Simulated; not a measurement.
The calculation's input:

```
crystal:
  periodic: [false, false, false]
  atoms:
    - { symbol: B, position_ang: [-0.17016, 1.27729, -0.96357] }
    - { symbol: B, position_ang: [0.58198, 0.01789, -0.20645] }
    - { symbol: C, position_ang: [-0.19896, -0.94171, 0.79856] }
    - { symbol: F, position_ang: [1.87287, -0.28395, -0.35672] }
    - { symbol: H, position_ang: [-0.71471, 1.15458, -1.99271] }
    - { symbol: H, position_ang: [-0.27087, 2.33284, -0.46698] }
    - { symbol: H, position_ang: [-1.27408, -0.78805, 0.81592] }
    - { symbol: H, position_ang: [0.17683, -0.782, 1.80984] }
    - { symbol: H, position_ang: [-0.00289, -1.98689, 0.56211] }
basis:
  gaussian: { orbitals: def2-SVP }
hamiltonian:
  xc: pbe0
relax:
  f_tol: 0.015
  max_steps: 40
output:
  orbitals: {}
```

Launched as:

```sh
dft run input.yaml --threads 1 --pin off --max-ram 2048MiB --backend cpu --events-out ev --progress --plain --runs-dir out
```

The fields are those of the relaxed geometry.

These are results of RKS PBE0/def2-SVP, not measurements.

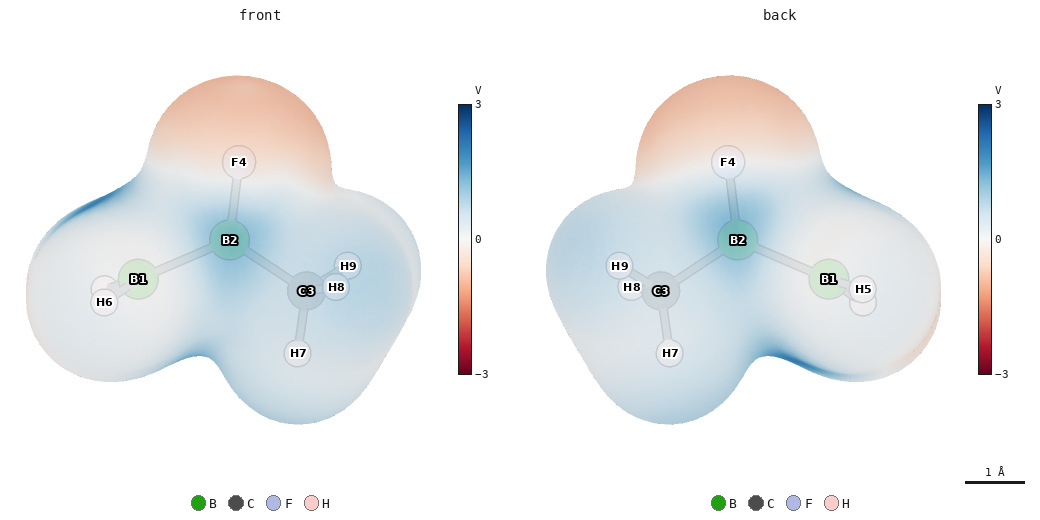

CH$_{5}$B$_{2}$F (SMILES BB(C)F). The electrostatic potential painted on the density surface at 0.002 e/bohr³, seen from the front and from behind; red is negative and blue positive.

**Describe the electrostatic potential map.**

The most negative region (about −0.9 V, or −21 kcal/mol for a unit charge) lies over F4, the most positive (about +1.9 V, or +44 kcal/mol for a unit charge) over B1.

Timing: the PBE0/def2-SVP relaxation behind this (9 atoms in its input) took 18 s of wall time on one thread of Arm Neoverse V2, with a peak memory of 0.14 GiB. The host was shared, and the program was a development build.
